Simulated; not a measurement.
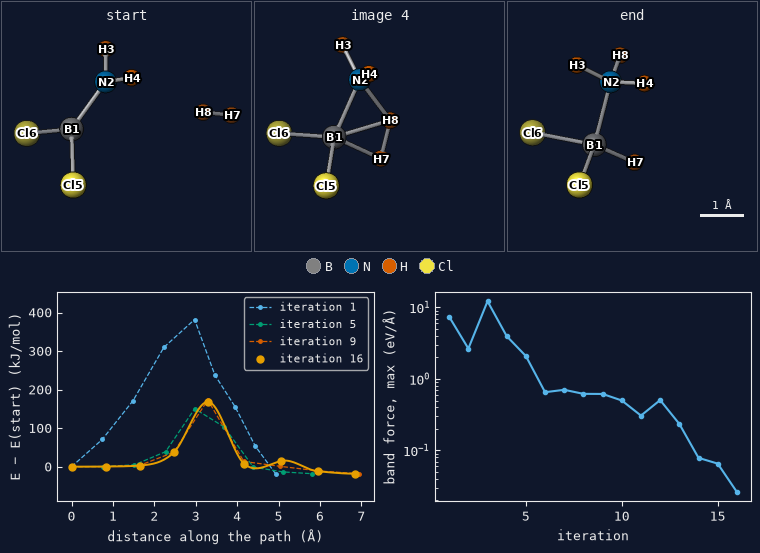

A nudged-elastic-band calculation for BNH4Cl2, made up at the start of BNH$_{2}$Cl$_{2}$ and H$_{2}$. Images are numbered from 0 (start) to 8 (end). The plot follows the band through its iterations. A ball-and-stick model, seen at a tilt.

The calculation used RKS PBE-D4/6-31G* in the program. Set-up: 7 movable images; climbing image; force threshold 0.05 eV/Å; iteration limit 60; starting path through a guess of the saddle point.

Judge this run.

Answer. The run is converged, with reservations. The band converged in 16 iterations. The largest component of the band force went from 7.4 to 0.026 eV/Å. The climbing image converged on the top of the path. Its vibrational analysis gives one imaginary mode (1290i cm⁻¹), as a transition state must have. The first iteration put the highest image at 381.9 kJ/mol. The highest point, image 4, lies 168.4 kJ/mol above the start and 186.7 kJ/mol above the end; the end is at −18.2 kJ/mol relative to the start. The profile has 2 maxima (images 4, 6) with a dip at image 5 (+6.7 kJ/mol), so the process runs in steps.

Limits of the set-up: the start holds two separate molecules, 2.8 Å apart at their closest, whose relative position is a soft coordinate.

Cost: 3.7 min on 1 thread of Intel(R) Xeon(R) Platinum 8488C (Sapphire Rapids), on a shared host, peak memory 0.12 GiB.
